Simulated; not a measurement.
A series of calculations on TiPH3Cl4

## 1. Relaxation

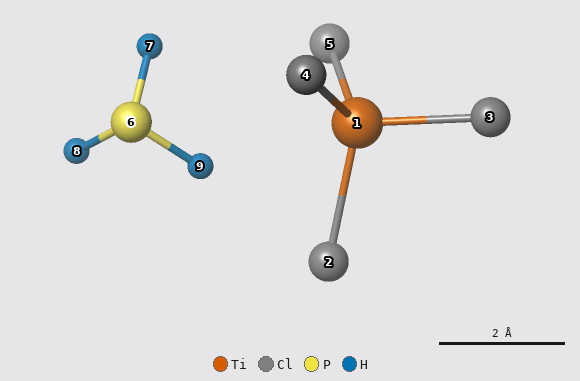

TiPH3Cl4, before the relaxation. A ball-and-stick model, seen face on.

The run was meant to prepare an end point of a later path (reaction) calculation, from a guessed geometry; whether the relaxed structure still is that end point isn't judged here.

Computed with an electronic-structure code, RHF/def2-SVP.

Input
```yaml
crystal:
  periodic: [false, false, false]
  atoms:
    - { symbol: Ti, position_ang: [0.268351, -0.010264, 0.011699] }
    - { symbol: Cl, position_ang: [0.712976, 0.054619, 2.28193] }
    - { symbol: Cl, position_ang: [2.20076, 0.127506, -0.937476] }
    - { symbol: Cl, position_ang: [-0.866995, 1.681917, -0.724401] }
    - { symbol: Cl, position_ang: [-0.559106, -1.902283, -0.648372] }
    - { symbol: P, position_ang: [-3.10036, 0.21829, 1.376126] }
    - { symbol: H, position_ang: [-3.26631, -0.654985, 0.280835] }
    - { symbol: H, position_ang: [-3.692848, -0.651336, 2.324026] }
    - { symbol: H, position_ang: [-1.779968, -0.175564, 1.685032] }
basis:
  gaussian: { orbitals: def2-SVP }
hamiltonian:
  xc: hf
relax:
  f_tol: 0.03
  max_steps: 50
```

Launched with:
```bash
dft run input.yaml --threads 4 --pin off --max-ram 5120MiB --backend cpu --events-out ev --progress --plain --runs-dir out
```

Predict the outcome.

The energy falls by 0.483 eV in 13 accepted moves (14 points after the start). The largest force component goes from 1.6 to 0.0014 eV/Å. The line search rejected the trial step at point 10 of the run, counted from 0. The forces were under the threshold at step 5 (counted from 0), but the run went on from there. The largest move after the best rigid fit is that of H9, 1.06 Å. Largest moves by element: H 1.06 Å, P 0.78 Å, Cl 0.56 Å, Ti 0.56 Å. Among the contacts that change: Ti1–H9 2.650 → 4.142 Å, Ti1–Cl2 2.314 → 2.169 Å, Ti1–Cl3 2.157 → 2.168 Å. Bond angles that change, for instance: Cl2–Ti1–Cl4 114.3° → 109.4°, Cl2–Ti1–Cl3 104.9° → 109.5°, Cl2–Ti1–Cl5 113.4° → 109.5°.

Final geometry:

```xyz
9

Ti    0.7717   -0.0546   -0.2295
Cl    1.0512   -0.0374    1.9219
Cl    2.6930    0.1568   -1.2105
Cl   -0.5191    1.5915   -0.8015
Cl   -0.1447   -1.9279   -0.8252
P    -3.8339    0.1647    1.6453
H    -3.3824   -0.5644    0.5228
H    -4.1682   -0.9729    2.4134
H    -2.5511    0.3321    2.2127
```

After the run, drawn alike:

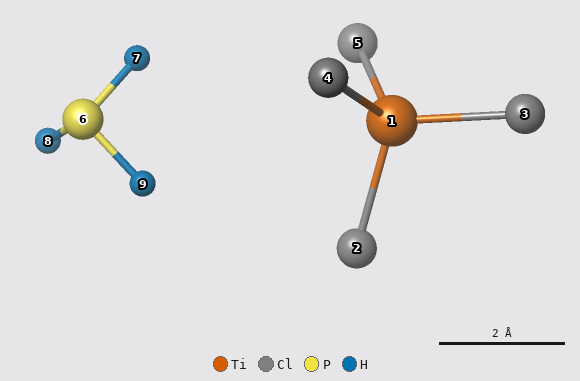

Limits of the set-up: the start holds two separate molecules, 2.6 Å apart at their closest, whose relative position is a soft coordinate and is computed without a dispersion correction; Hartree-Fock leaves out electron correlation.

## 2. Relaxation

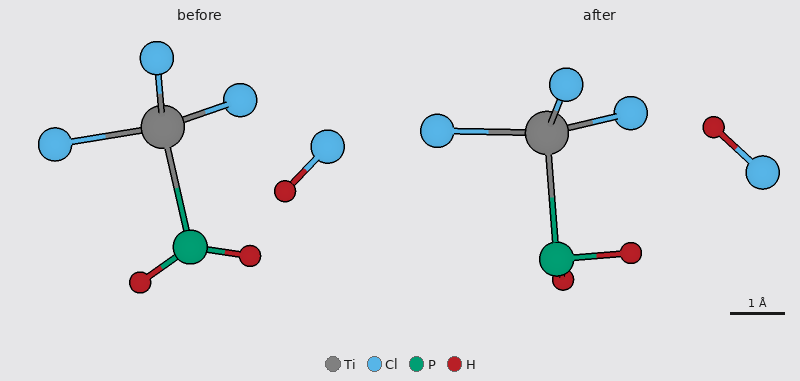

The structure of TiPH3Cl4 before (left) and after (right) a relaxation, at one scale.

The picture is a ball-and-stick view, seen at a tilt.

The run was meant to prepare an end point of a later path (reaction) calculation, from a guessed geometry; whether the relaxed structure still is that end point isn't judged here.

Computed with RHF/def2-SVP.

Input file:
```yaml
crystal:
  periodic: [false, false, false]
  atoms:
    - { symbol: Ti, position_ang: [-0.559126, -0.039183, -0.437478] }
    - { symbol: Cl, position_ang: [0.048202, -1.092904, 2.924188] }
    - { symbol: Cl, position_ang: [1.196234, 1.062758, 0.284696] }
    - { symbol: Cl, position_ang: [-1.376745, 0.9597, -2.206516] }
    - { symbol: Cl, position_ang: [-0.401418, -2.21258, -0.708642] }
    - { symbol: P, position_ang: [-2.357139, 0.375221, 1.148312] }
    - { symbol: H, position_ang: [-3.360073, 0.602513, 0.180389] }
    - { symbol: H, position_ang: [-2.639674, -0.993154, 1.363445] }
    - { symbol: H, position_ang: [-0.633762, 0.025529, 3.101006] }
basis:
  gaussian: { orbitals: def2-SVP }
hamiltonian:
  xc: hf
relax:
  f_tol: 0.03
  max_steps: 50
```

Command:
```bash
dft run input.yaml --threads 4 --pin off --max-ram 5120MiB --backend cpu --events-out ev --progress --plain --runs-dir out
```

Question: Describe what moved and what it gained.

Answer: The energy falls by 0.296 eV in 20 accepted moves (22 points after the start). Largest force component: 1.3 eV/Å at the start, 0.018 eV/Å at the end. The line search rejected the trial steps at points 6, 13 of the run, counted from 0. The largest move after the best rigid fit is that of H9, 1.31 Å. Largest moves by element: H 1.31 Å, Cl 0.90 Å, P 0.73 Å, Ti 0.33 Å. Some distances before and after: Ti1–Cl2 3.575 → 4.685 Å, Cl2–H9 1.322 → 1.273 Å, Ti1–Cl3 2.195 → 2.210 Å. Bond angles that change, for instance: Cl3–Ti1–Cl4 109.6° → 117.5°, Cl3–Ti1–P6 106.9° → 99.6°, Ti1–P6–H7 96.1° → 92.2°. Among other motions, torsion angles change about Ti1–P6 by about 55°.

Limits of the set-up: the start holds two separate molecules, 2.6 Å apart at their closest, whose relative position is a soft coordinate and is computed without a dispersion correction; Hartree-Fock leaves out electron correlation.

## 3. Path

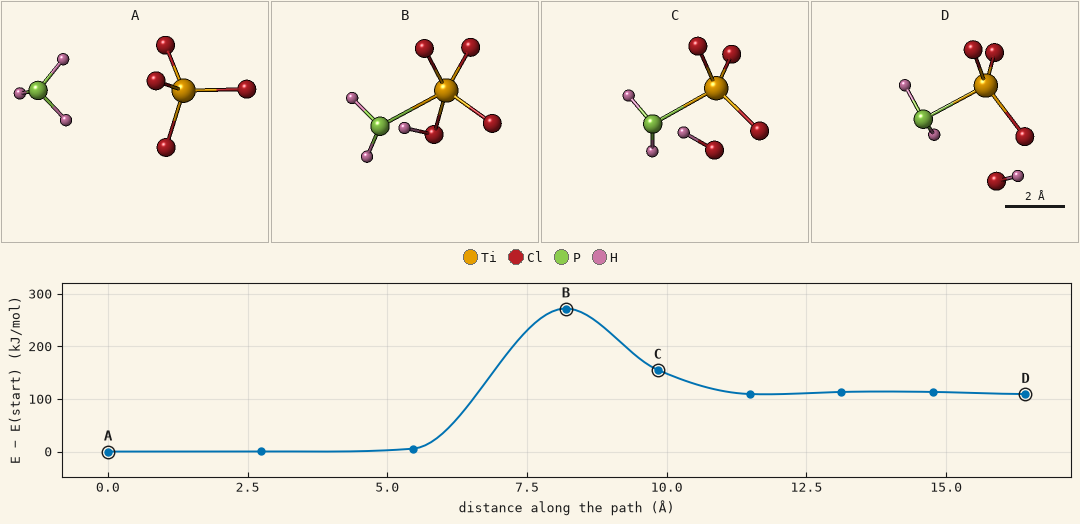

A nudged-elastic-band calculation for TiPH3Cl4, made up at the start of TiCl₄ and PH3. Images are numbered from 0 (start) to 8 (end). Frames A to D are images 0, 3, 4, 8. A ball-and-stick model, seen face on.

All numbers below come from RHF/def2-SVP. Set-up: 7 movable images; climbing image; force threshold 0.03 eV/Å; iteration limit 60; starting path through a guess of the saddle point.

Describe the mechanism and the energy profile.

Answer. The highest point, image 3, lies 272.0 kJ/mol above the start and 162.6 kJ/mol above the end; the end is at +109.4 kJ/mol relative to the start. The path has more than one stage, and so few images may leave a stage unresolved. Breaking: H–P (1.41 → 4.29 Å), Cl–Ti (2.17 → 4.68 Å). Forming: Cl–H (3.63 → 1.27 Å), P–Ti (4.98 → 2.44 Å). The band converged in 42 iterations. The largest component of the band force went from 43 to 0.025 eV/Å. The climbing image converged on the top of the path. Its vibrational analysis gives one imaginary mode (1335i cm⁻¹), as a transition state must have.

Limits of the set-up: the start holds two separate molecules, 3.6 Å apart at their closest, whose relative position is a soft coordinate and is computed without a dispersion correction; Hartree-Fock leaves out electron correlation.

Cost: 4 timed runs behind this took 28 s to 10 min of wall time each, on 4 threads of Arm Neoverse V2. The hosts were shared, so the times are rough. The program was a development build.
